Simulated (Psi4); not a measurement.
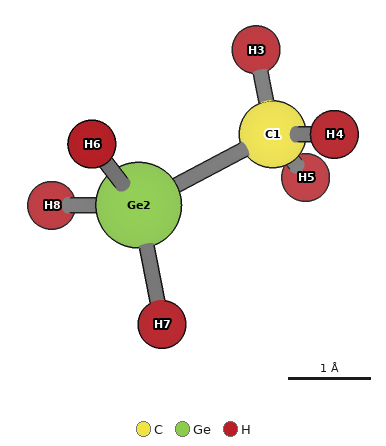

Figure 1. The structure as given in the input (ball-and-stick view, seen at a tilt; atoms are numbered from 1 in the order of the input). Sticks mark near contacts.

Run report: CH6Ge (charge +1), energy and gradient calculation

System: CH6Ge, charge +1, multiplicity 2.
Method: HF/3-21G, UHF (Psi4 1.11).

The run did not end well. The geometry is that of the parent species in another charge or spin state. The geometry comes from this level: PBE0-D4/def2-TZVP.

### The input (job.py)
```python
import psi4

psi4.set_memory(1600000000)
psi4.set_num_threads(1)
psi4.set_output_file('ch6ge.out', False)

geom = psi4.geometry("""
1 2
C     -0.58751585     0.35961488    -1.83567996
Ge     0.56105969    -0.34374118     1.60003111
H     -2.60801102     0.76382730    -1.84531756
H      0.41347208     1.98836983    -2.60479849
H     -0.23545988    -1.26498267    -3.05379742
H      0.05801459     1.94301640     3.32610695
H      3.41492408    -0.90631265     1.62081810
H     -0.84225093    -2.64788425     2.68737952
units au
symmetry c1
no_reorient
no_com
""")

psi4.set_options({
    'basis': '3-21G',
    'reference': 'uhf',
    'puream': True,
    'e_convergence': 1e-09,
    'd_convergence': 1e-06,
    'scf_type': 'pk',
    'maxiter': 150,
    'level_shift': 0.3,
    'level_shift_cutoff': 1e-09,
})

E, wfn = psi4.gradient("scf", return_wfn=True)
psi4.oeprop(wfn, "DIPOLE", "QUADRUPOLE", "MAYER_INDICES", title="SCF")
print('gradient / Eh bohr^-1')
print(E.np.round(6))
print(f'energy = {wfn.energy():.10f} Eh')
```

Run as:
```bash
python job.py
```

### The program's output
```
Psi4 1.11 release

gradient() will perform analytic gradient computation.

   => Loading Basis Set <=

    Name: 3-21G
    Role: ORBITAL
    Keyword: BASIS

         ---------------------------------------------------------
                                   SCF
                              UHF Reference
                        1 Threads,   1525 MiB Core
         ---------------------------------------------------------

  ==> Geometry <==

    Molecular point group: c1
    Full point group: C1

    Geometry (in Bohr), charge = 1, multiplicity = 2:

       Center              X                  Y                   Z               Mass
    ------------   -----------------  -----------------  -----------------  -----------------
         C           -0.587515850000     0.359614880000    -1.835679960000    12.000000000000
         GE           0.561059690000    -0.343741180000     1.600031110000    73.921177761000
         H           -2.608011020000     0.763827300000    -1.845317560000     1.007825032230
         H            0.413472080000     1.988369830000    -2.604798490000     1.007825032230
         H           -0.235459880000    -1.264982670000    -3.053797420000     1.007825032230
         H            0.058014590000     1.943016400000     3.326106950000     1.007825032230
         H            3.414924080000    -0.906312650000     1.620818100000     1.007825032230
         H           -0.842250930000    -2.647884250000     2.687379520000     1.007825032230

  Running in c1 symmetry.

  Rotational constants: A =      1.78063  B =      0.18318  C =      0.18316 [cm^-1]
  Rotational constants: A =  53381.93406  B =   5491.60560  C =   5490.85614 [MHz]
  Nuclear repulsion =  119.994906979970438

  Charge       = 1
  Multiplicity = 2
  Electrons    = 43
  Nalpha       = 22
  Nbeta        = 21

  ==> Algorithm <==

  SCF Algorithm Type is PK.
  DIIS enabled.
  MOM disabled.
  Fractional occupation disabled.
  Guess Type is SAD.
  Energy threshold   = 1.00e-09
  Density threshold  = 1.00e-06
  Integral threshold = 1.00e-12

  ==> Primary Basis <==

  Basis Set: 3-21G
    Blend: 3-21G
    Number of shells: 27
    Number of basis functions: 43
    Number of Cartesian functions: 44
    Spherical Harmonics?: true
    Max angular momentum: 2

  ==> Integral Setup <==

  Using in-core PK algorithm.
   Calculation information:
      Number of atoms:                   8
      Number of AO shells:              27
      Number of primitives:             51
      Number of atomic orbitals:        44
      Number of basis functions:        43

      Integral cutoff                 1.00e-12
      Number of threads:                 1

  Performing in-core PK
  Using 895862 doubles for integral storage.
  We computed 69107 shell quartets total.
  Whereas there are 71631 unique shell quartets.

  ==> DiskJK: Disk-Based J/K Matrices <==

    J tasked:                  Yes
    K tasked:                  Yes
    wK tasked:                  No
    Memory [MiB]:             1144
    Schwarz Cutoff:          1E-12

  Minimum eigenvalue in the overlap matrix is 2.9277209648E-02.
  Reciprocal condition number of the overlap matrix is 6.9153971420E-03.
    Using symmetric orthogonalization.

  ==> Pre-Iterations <==

  SCF Guess: Superposition of Atomic Densities via on-the-fly atomic UHF (no occupation information).

   -------------------------
    Irrep   Nso     Nmo
   -------------------------
     A         43      43
   -------------------------
    Total      43      43
   -------------------------

  ==> Iterations <==

                        Total Energy        Delta E     RMS |[F,P]|

   @UHF iter SAD: -2102.02773794431005   -2.10203e+03   0.00000e+00
   @UHF iter   1: -2105.59405959248852   -3.56632e+00   1.84732e-02 ADIIS/DIIS/SHIFT
   @UHF iter   2: -2105.99467737476107   -4.00618e-01   3.28621e-03 ADIIS/DIIS/SHIFT
   @UHF iter   3: -2106.01444974284959   -1.97724e-02   1.47781e-03 ADIIS/DIIS/SHIFT
   @UHF iter   4: -2106.02234551523361   -7.89577e-03   1.15028e-03 ADIIS/DIIS/SHIFT
   @UHF iter   5: -2106.02925507253303   -6.90956e-03   9.44506e-04 ADIIS/DIIS/SHIFT
   @UHF iter   6: -2106.03715192984146   -7.89686e-03   7.38740e-04 ADIIS/DIIS/SHIFT
   @UHF iter   7: -2106.04232945682770   -5.17753e-03   5.60202e-04 ADIIS/DIIS/SHIFT
   @UHF iter   8: -2106.04597327444480   -3.64382e-03   4.15100e-04 ADIIS/DIIS/SHIFT
   @UHF iter   9: -2106.04694363439103   -9.70360e-04   2.58744e-04 ADIIS/DIIS/SHIFT
[... 131 lines of further cycles ...]
   @UHF iter 141: -2106.05054769369917   -3.77157e-04   2.38643e-04 ADIIS/DIIS/SHIFT
   @UHF iter 142: -2106.05182389798529   -1.27620e-03   2.12927e-04 ADIIS/DIIS/SHIFT
   @UHF iter 143: -2106.05243092986302   -6.07032e-04   2.12635e-04 ADIIS/DIIS/SHIFT
   @UHF iter 144: -2106.05125996911556    1.17096e-03   3.83234e-04 ADIIS/DIIS/SHIFT
   @UHF iter 145: -2106.05122387238498    3.60967e-05   3.26587e-04 ADIIS/DIIS/SHIFT
   @UHF iter 146: -2106.05129209525421   -6.82229e-05   3.05541e-04 ADIIS/DIIS/SHIFT
   @UHF iter 147: -2106.05107778374804    2.14312e-04   3.40344e-04 ADIIS/DIIS/SHIFT
   @UHF iter 148: -2106.05084072703039    2.37057e-04   3.43110e-04 ADIIS/DIIS/SHIFT
   @UHF iter 149: -2106.05099983180025   -1.59105e-04   3.16211e-04 ADIIS/DIIS/SHIFT
   @UHF iter 150: -2106.05106386508032   -6.40333e-05   3.33690e-04 ADIIS/DIIS/SHIFT

PsiException: Could not converge SCF iterations in 150 iterations.

  Failed to converge.
```

### Standard output
```
Traceback (most recent call last):
  [frames left out]
psi4.driver.p4util.exceptions.SCFConvergenceError: Could not converge SCF iterations in 150 iterations.
```

### What the run reported

- outcome: not converged
- hardware: 1 thread of AMD EPYC (Zen 5), 16 GiB of memory available, shared host
- wall time: 1.7 s
- peak memory: 0.2 GiB

### What went wrong

The run did not converge: “psi4.driver.p4util.exceptions.SCFConvergenceError: Could not converge SCF iterations in 150 iterations.” Its last values are not results. The record of the run, not the program, notes: occupations held by overlap or a lasting level shift; may not be the lowest state.
